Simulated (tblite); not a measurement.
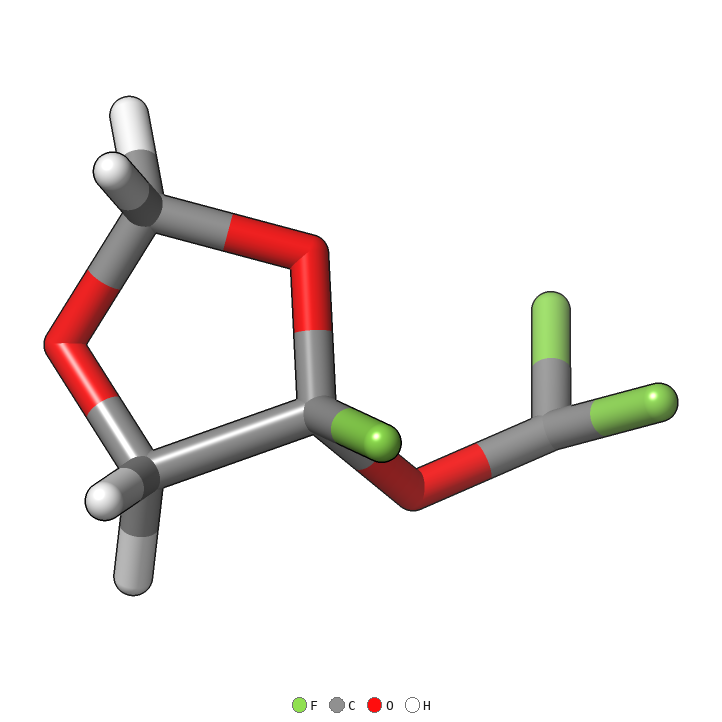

Charge 0, doublet. Computed geometry: GFN2-xTB optimisation. A GFN2-xTB frequency run at this geometry shows a minimum.

Give the structural formula.

SMILES: F[C](F)O[C@]1(F)COCO1

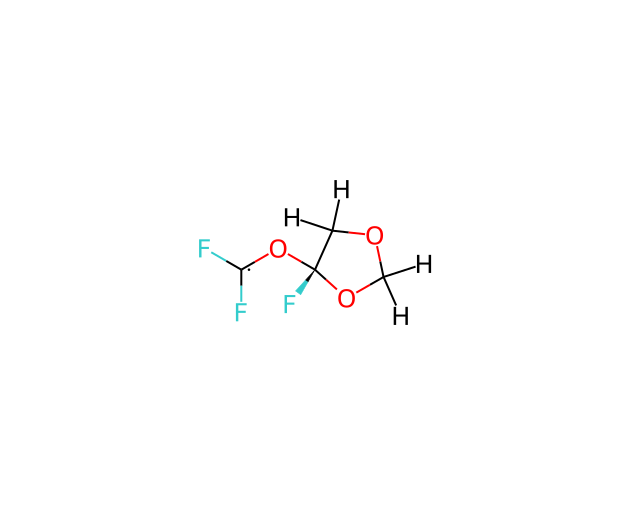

Time and hardware: the GFN2-xTB harmonic vibrations run behind this (14 atoms in its input) took 1.4 s on one thread of AMD EPYC, with a peak memory of 0.18 GiB. The host was shared with other jobs, which can slow a run.
